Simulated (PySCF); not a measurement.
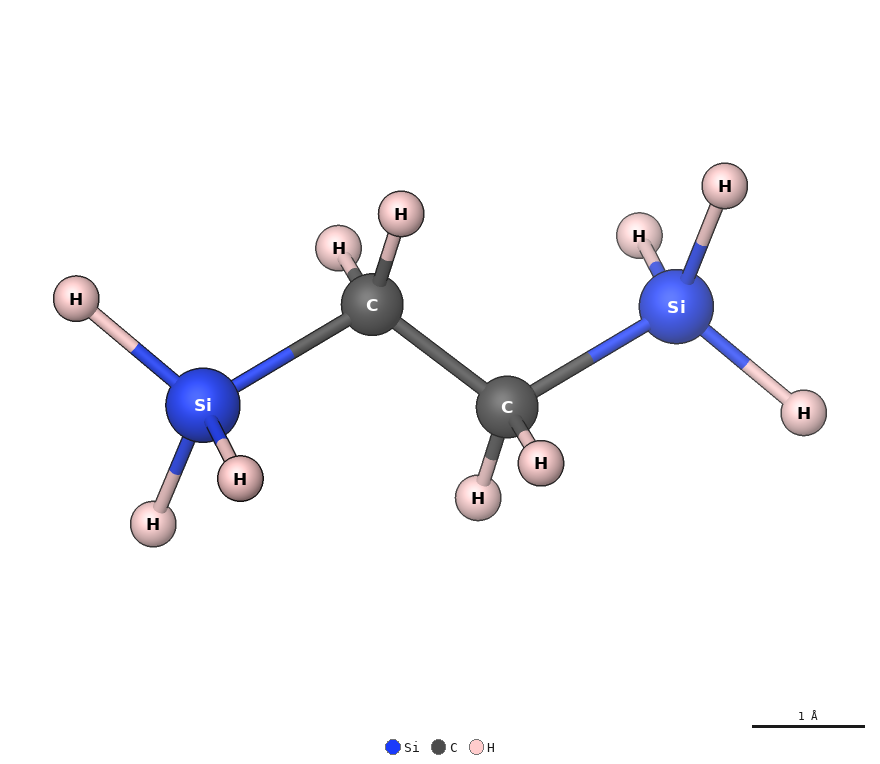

Atoms fade into the background with distance from the viewer. The geometry was computed by an optimisation with PBE0-D3(BJ)/def2-SVP. No frequency run is at hand to confirm it as a minimum. Masses are those of the most abundant isotopes; constants are for the rigid equilibrium geometry.

Q: What kind of rotor is it, and what are its rotational constants in MHz?

A: An asymmetric top (C2h): A = 17793, B = 1397, C = 1358 MHz. Ray's parameter κ is −1.00, close to the prolate limit.

The PBE0-D3(BJ)/def2-SVP geometry optimisation behind this (14 atoms in its input) took 30 s of wall time on one thread (processor not recorded).
